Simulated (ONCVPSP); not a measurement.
Pseudopotential generation for Mn

System: manganese (Mn, Z = 25), core [Ne] 3s2, reference valence 3p6 3d5 (an ion of charge +2), valence charge 13.
Method: ONCV potential, PBE, scalar-relativistic, made with ONCVPSP 4.0.1.

## What the run reported

```
 quantity                      value
  outcome        ended with an error
 hardware  1 CPU thread, shared host
wall time                     0.51 s
```

## Diagnosis

The generator stopped with the message “ERROR pspot: first pseudo wave function has node, program will stop”. In words: the optimised pseudo-wave of the first projector has a node, so the radial equation cannot be inverted for a potential. It was at work on the s channel when it stopped.

## The input
```
# ATOM AND REFERENCE CONFIGURATION
# atsym  z   nc   nv     iexc    psfile
  Mn 25.00    4    2        4      upf
#
#   n    l    f
    1    0    2.00
    2    0    2.00
    2    1    6.00
    3    0    2.00
    3    1    6.00
    3    2    5.00
#
# PSEUDOPOTENTIAL AND OPTIMIZATION
# lmax
    2
#
#   l,   rc,      ep,       ncon, nbas, qcut
    0    1.15    0.06    4    9    6.70
    1    0.80    0.00    4    7    8.50
    2    1.05    0.00    4    9   15.40
#
# LOCAL POTENTIAL
# lloc, lpopt,  rc(5),   dvloc0
    4    5    0.65    0.00
#
# VANDERBILT-KLEINMAN-BYLANDER PROJECTORs
# l, nproj, debl
    0    3    4.00
    1    2    2.10
    2    3    0.70
#
# MODEL CORE CHARGE
# icmod, fcfact, rcfact
    1    0.30    0.00
#
# LOG DERIVATIVE ANALYSIS
# epsh1, epsh2, depsh
   -4.00    5.00    0.02
#
# OUTPUT GRID
# rlmax, drl
    6.00    0.01
#
# TEST CONFIGURATIONS
# ncnf
    4
# nvcnf
#   n    l    f
    3
    3    1    6.00
    3    2    5.00
    4    0    2.00
#
    3
    3    1    6.00
    3    2    5.00
    4    0    1.00
#
    2
    3    1    6.00
    3    2    4.00
#
    3
    3    1    6.00
    3    2    5.50
    4    0    1.50
#
```

Command:
```bash
oncvpsp.x < Mn.dat > Mn.out
```

## Output (extracts)
```
ONCVPSP  (Optimized Norm-Conservinng Vanderbilt PSeudopotential)
scalar-relativistic version 4.0.1

#   n    l    f        energy (Ha)
    1    0    2.00    -2.3694529E+02
    2    0    2.00    -2.7986566E+01
    2    1    6.00    -2.3807381E+01
    3    0    2.00    -3.8109650E+00
    3    1    6.00    -2.6617249E+00
    3    2    5.00    -8.9366356E-01

Reference configufation results
  iterations    23
  all-electron total energy (Ha)   -1.15741322D+03

Begin loop to  construct optimized pseudo wave functions
and semi-local pseudopoentials for all angular momenta

   Wellstate for l =  0  n =  5
     eigenvalue =   0.0600
     asymptotic potential =   0.5600
     half-point radius =  4.1766

   Wellstate for l =  0  n =  6
     eigenvalue =   4.0600
     asymptotic potential =   4.5600
     half-point radius =  2.4489

   Wellstate for l =  0  n =  7
     eigenvalue =   8.0600
     asymptotic potential =   8.5600
     half-point radius =  2.4316

Calculating optimized projector #   1

 for l=   0

    Fraction of norm inside rc  0.024603
    Optimizing pswf for qcut=   6.70 a_B^-1,  ecut=  22.45 Ha
    Residual kinetic energy error=  1.88D-02 Ha
 ERROR pspot:  first pseudo wave function has node,          program will stop
 ERROR pspot: try changing psp parameters for this l
```

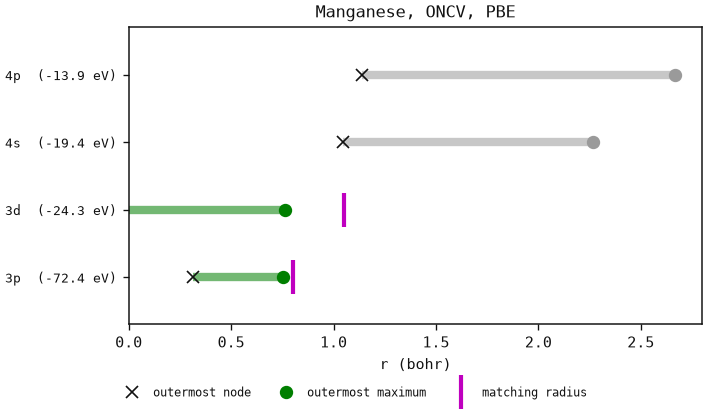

Fig. 1: Outer shells of the all-electron reference atom: each bar runs from the outermost node (or the nucleus) to the outermost maximum of u(r); the tick is the radius chosen for the pseudo-wave. Shells without a tick have no pseudo-wave of their own. Levels, nodes and maxima are from ld1.x, scalar-relativistic.

- Radii against the shells: 3p: 0.80 bohr, outside the maximum; 3d: 1.05 bohr, outside the maximum.
